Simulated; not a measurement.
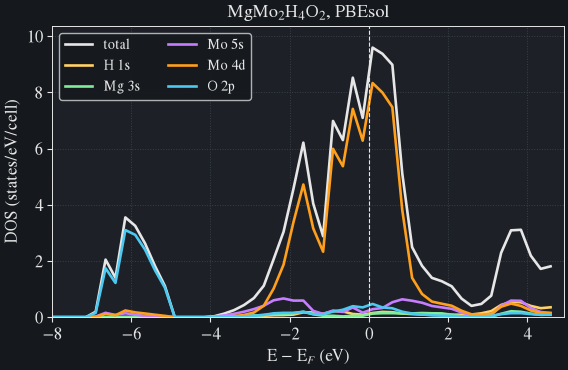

Density of states. Energies are counted from the Fermi level. The partial curves are projected on Löwdin-orthogonalised atomic shells.

System: MgMo₂H₄O₂, space group P1, 9 atoms in the cell.

```cif
data_structure
_symmetry_space_group_name_H-M 'P1'
_symmetry_Int_Tables_number 1
_cell_length_a 3.4405
_cell_length_b 5.1433
_cell_length_c 5.1949
_cell_angle_alpha 98.493
_cell_angle_beta 94.371
_cell_angle_gamma 97.012
_cell_volume 89.82
loop_
_atom_site_label
_atom_site_type_symbol
_atom_site_symmetry_multiplicity
_atom_site_Wyckoff_symbol
_atom_site_fract_x
_atom_site_fract_y
_atom_site_fract_z
_atom_site_occupancy
Mg1 Mg 1 a 0.99765 0.01784 0.00045 1
Mo1 Mo 1 a 0.42689 0.77167 0.75014 1
Mo2 Mo 1 a 0.55775 0.23541 0.22830 1
O1 O 1 a 0.01859 0.76139 0.23386 1
O2 O 1 a 0.99854 0.23323 0.77324 1
H1 H 1 a 0.96539 0.58559 0.20969 1
H2 H 1 a 0.03891 0.79441 0.42571 1
H3 H 1 a 0.03514 0.40990 0.80914 1
H4 H 1 a 0.98039 0.18143 0.58479 1
```

DFT with PBEsol, PAW plane waves, no spin polarisation, 4×4×5 k mesh.

**What is the density of states at the Fermi level?**

It is a metal. The density of states at the Fermi level is about 8.3 per eV and cell (mean within 0.25 eV), or 0.93 per atom.

**Where is the tallest peak in the window, and which states make it?**

The tallest peak in the window is at 0.1 eV; by projected weight it is Mo 4d (90 %).

**Which states dominate at the Fermi level?**

By projected weight, the states within 0.3 eV of the Fermi level are Mo 4d (90 %).

**Where is the centre of the Mo 4d band?**

Over the range shown, the centre of the Mo 4d weight lies 0.3 eV below the Fermi level, and about 55 % of the shell is filled.

The structure was built from a prototype or by substitution, so it need not be a known phase. The atoms aren't at rest in this cell (largest force 7.1 eV/Å), so the relaxed material can differ. The cell is at 30 GPa in this functional.

Time and hardware: the run behind this (9 atoms in its input) took 17 s on 2 threads (processor not recorded). The program was a development build.
